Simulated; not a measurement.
# SiNH5 (singlet): trial inputs and their diagnosis at distance N1–H4 along a hydrogen transfer = 1.305 Å

1 input is run for SiNH5 (singlet) as typed; the log has to tell whether the result can be used and what must change.

Method: the settings change from run to run; program: unnamed code, Gaussian basis.

10 further runs of the same task are left out: 2 for a mislabelled method, 8 that didn't finish.

### Step 1. What is computed

The geometry derives from fragments relaxed apart (PBE0/def2-TZVP) and kept rigid, so it is no stationary point. A hydrogen atom is moved between rigid fragments.

7 atoms, charge 0, spin multiplicity 1.

Atoms are counted from 1 here; the program's logs count them from 0.

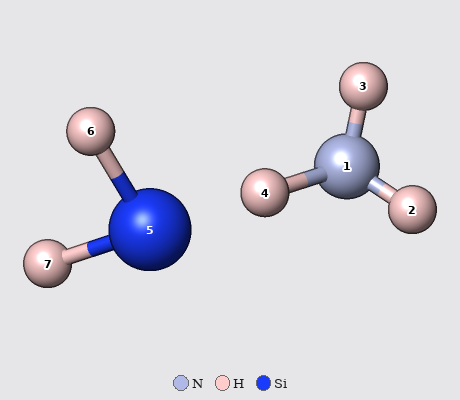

The geometry (nitrogen light blue, hydrogen pink, silicon blue); atoms are numbered from 1 in the order of the file.

### Step 2. Try 1

in.yaml reads:

```yaml
crystal:
  periodic: [false, false, false]
  atoms:
    - {symbol: N, position_ang: [-2.042945, 0.025300, -0.018825]}
    - {symbol: H, position_ang: [-2.340225, 0.993134, -0.018825]}
    - {symbol: H, position_ang: [-2.340224, -0.376999, 0.861435]}
    - {symbol: H, position_ang: [-0.737945, 0.025300, -0.018825]}
    - {symbol: Si, position_ang: [1.091055, 0.025300, -0.018825]}
    - {symbol: H, position_ang: [1.703235, -0.848984, 1.071187]}
    - {symbol: H, position_ang: [1.703235, -0.848984, -1.108837]}
basis:
  gaussian: {orbitals: "6-31++G**"}
correlation: {method: fic_mrcisd_q, electrons: valence, active_space: {window: {electrons: 2, orbitals: 2}, states: [{multiplicity: 1, weights: [1, 1]}], root: 2}}
scf: {lower_state_search: full}
```

Command:

```sh
> dft run in.yaml --threads 1 --pin off --events-out ev --progress --plain --max-ram 2393MiB
```

What it wrote:

```text
Error: the active space averages no state 2, counted from zero
```

It took 0.04 s on 1 thread of Intel Xeon Platinum 8488C, shared host.

Diagnosis: The run was refused. The root asked for lies beyond the states averaged. To mend it, average more states or name a lower root.

### Step 3. Summary

```
try                    level    ended                                               cause    time
  1  MRCISD+Q(2,2)/6-31++G**  refused  the root asked for lies beyond the states averaged  0.04 s
```

1 refused.
